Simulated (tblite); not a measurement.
Run report: CH₅FNSn, energy and gradient calculation

CH₅FNSn, multiplicity 2, SMILES [CH3][Sn]([NH2])[F], computed with GFN2-xTB, R-SCC (tblite 0.8.0).

The geometry comes from this level: GFN2-xTB.

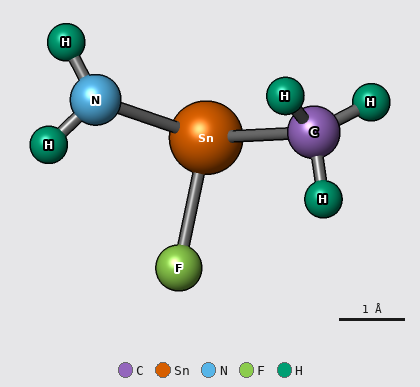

Fig. 1: The input geometry (ball-and-stick view, seen at a tilt). Sticks mark near contacts. Bond lengths as drawn: C–H 1.08 Å, C–Sn 2.38 Å, F–Sn 2.07 Å, H–N 1.01 Å and N–Sn 2.13 Å.

## Input file (job.py)
```python
import json
import numpy as np
from tblite.interface import Calculator
from tblite.interface import symbols_to_numbers

symbols = list(map(str, np.loadtxt("input.xyz", skiprows=2, usecols=0, dtype=str, ndmin=1)))
numbers = np.array(symbols_to_numbers(symbols))
positions = np.loadtxt("input.xyz", skiprows=2, usecols=(1, 2, 3), ndmin=2) / 0.5291772

tb = Calculator("GFN2-xTB", numbers, positions, charge=0, uhf=1)
tb.set("accuracy", 0.1)
result = tb.singlepoint()

print(f"Energy: {result.get('energy'):.8f} Eh")
eps = np.atleast_2d(result.get("orbital-energies")) * 27.211386
occ = np.atleast_2d(result.get("orbital-occupations"))
filled = occ.sum(axis=0) if eps.shape[0] == 1 else occ[0]
homo = np.nonzero(filled > 0.5)[0].max()
print("  MO   occupation   energy/eV")
for i in range(max(0, homo - 4), min(eps.shape[1], homo + 5)):
    print(f"{i + 1:4d} {filled[i]:10.4f} {eps[0, i]:12.4f}")
mu = result.get("dipole") * 2.541746
print(f"dipole: {np.linalg.norm(mu):.4f} D, components " + " ".join(f"{c:.4f}" for c in mu))
q = result.get("charges")
g = result.get("gradient")
print("atom     charge      dE/dx        dE/dy        dE/dz   (Eh/bohr)")
for i, s in enumerate(symbols):
    print(f"{s:<2}{i + 1:<3} {q[i]:9.4f} {g[i, 0]:12.7f} {g[i, 1]:12.7f} {g[i, 2]:12.7f}")
print(f"gradient norm {np.linalg.norm(g):.6f} Eh/bohr")
out = {k: np.asarray(result.get(k)).tolist() for k in ("energy", "gradient", "charges", "dipole", "orbital-energies", "orbital-occupations")}
out.update(symbols=symbols, positions=(positions * 0.529177210903).tolist())
json.dump(out, open("results.json", "w"))
```

## File input.xyz
```
9

C     -0.339620     1.602480    -0.397240
Sn    -0.544710    -0.738950    -0.785470
N      0.087880    -1.505900     1.092860
F      1.296970    -1.025840    -1.687320
H     -1.204740     2.111070    -0.801860
H     -0.255050     1.709210     0.674640
H      0.574280     1.861110    -0.913090
H     -0.547200    -1.948450     1.745110
H      0.932190    -2.064730     1.072370
```

Run on 1 thread of Intel Xeon @ 2.50GHz (Skylake/Cascade Lake), 189 GiB of memory available, shared host.

Command:
```bash
python job.py
```

## The program's output
```
------------------------------------------------------------
  cycle        total energy    energy error   density error
------------------------------------------------------------
      1     -14.18822321393  -1.4282217E+01   2.2727690E-01
      2     -13.92155549880   2.6666772E-01   2.8083564E-01
      3     -14.41456357418  -4.9300808E-01   1.3124440E-01
      4     -14.42894236846  -1.4378794E-02   1.1642104E-01
      5     -14.40373263186   2.5209737E-02   1.0430119E-01
      6     -14.42280230232  -1.9069670E-02   6.0832064E-02
      7     -14.44164593698  -1.8843635E-02   1.4279817E-02
      8     -14.44233111935  -6.8518238E-04   1.0833366E-02
      9     -14.44225857131   7.2548048E-05   7.0271757E-03
     10     -14.44213197649   1.2659481E-04   7.9816471E-03
     11     -14.44243218752  -3.0021103E-04   3.2424356E-03
     12     -14.44248644982  -5.4262301E-05   1.3683428E-03
     13     -14.44249841815  -1.1968325E-05   2.4964703E-04
     14     -14.44249885894  -4.4078909E-07   4.6612428E-05
     15     -14.44249886852  -9.5835002E-09   1.3069759E-05
     16     -14.44249886902  -4.9310422E-10   3.7803026E-06
     17     -14.44249886898   3.1707970E-11   3.6657193E-06
     18     -14.44249886904  -5.5608851E-11   3.2266808E-07
------------------------------------------------------------

 total:                                   0.013 sec
Energy: -14.44249887 Eh
  MO   occupation   energy/eV
   9     2.0000     -11.6677
  10     2.0000     -11.5557
  11     2.0000     -11.3996
  12     2.0000     -10.9220
  13     1.0000      -9.9183
  14     0.0000      -4.5634
  15     0.0000      -4.1320
  16     0.0000      -2.8438
  17     0.0000      -1.7673
dipole: 4.9606 D, components -4.7325 0.2900 1.4584
atom     charge      dE/dx        dE/dy        dE/dz   (Eh/bohr)
C 1     -0.1572   -0.0000500   -0.0001000   -0.0000645
Sn2      0.4075    0.0000068   -0.0000036   -0.0000202
N 3     -0.4048    0.0000259   -0.0000851    0.0000064
F 4     -0.3870    0.0000294    0.0000192    0.0000165
H 5      0.0568   -0.0001214    0.0000338    0.0000196
H 6      0.0715    0.0000573   -0.0000026    0.0001525
H 7      0.0811    0.0001095    0.0000612   -0.0001139
H 8      0.1553   -0.0000291    0.0000768   -0.0000121
H 9      0.1769   -0.0000284    0.0000003    0.0000155
gradient norm 0.000326 Eh/bohr
```

## Results in brief

```tsv
quantity	value
outcome	converged
total energy	−14.442499 hartree
basis functions	26
largest force	0.009 eV/Å
dipole moment	4.96 D
peak memory	0.067 GiB
```

## Remarks

The record of the run, not the program, notes: no spin polarisation.

The tblite run behind this (9 atoms in its input) needed 0.41 s of wall time on one thread of Intel Xeon at 2.5 GHz (Skylake/Cascade Lake). The machine was shared with other jobs.
